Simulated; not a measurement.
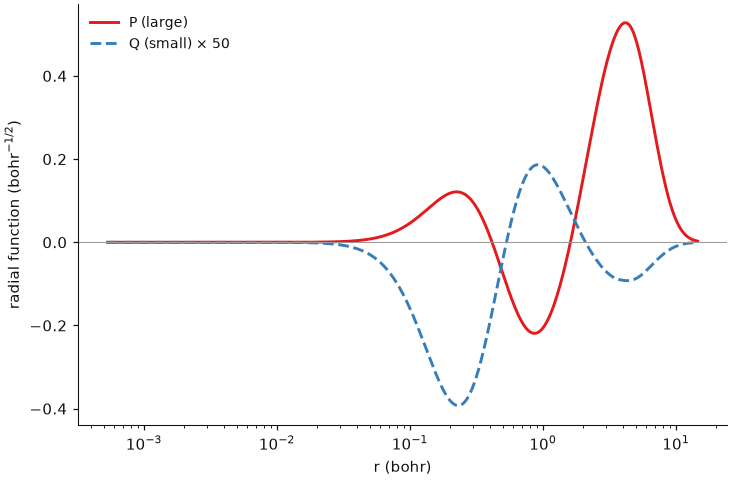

System: Pu³⁺ (Z = 94, 91 electrons), configuration [Rn] 5f4 6f1 (open shells shared over both j by 2j + 1). Level of theory: Dirac Kohn-Sham, PBE, spin-unpolarised, spherical densities, finite nucleus. Computed with the in-house radial solver.

```
Z 94
configuration [Rn] 5f4 6f1
relativity Dirac
functional pbe,pbe
spin unpolarised
j_filling average
nucleus finite rms 5.8948 fm
c 137.035999084
```

The plot shows the large and small radial components of one occupied spinor.

**Which spinor (n, l, j) is it?**

It is 6f7/2. The spinor has κ = −4: the large component has l = 3 and 2 radial nodes (r = 0.416 and 1.61 bohr), the small one has l = 4. The small component carries 0.0034 % of the norm; ⟨r⟩ = 4.58 bohr and the eigenvalue is −11.4 eV. The nodes of P give n − l − 1 and its extent picks the shell; Q has as many nodes as P for κ < 0 and one more for κ > 0.

Timing: the run behind this took 0.28 s of wall time on one thread (processor not recorded).
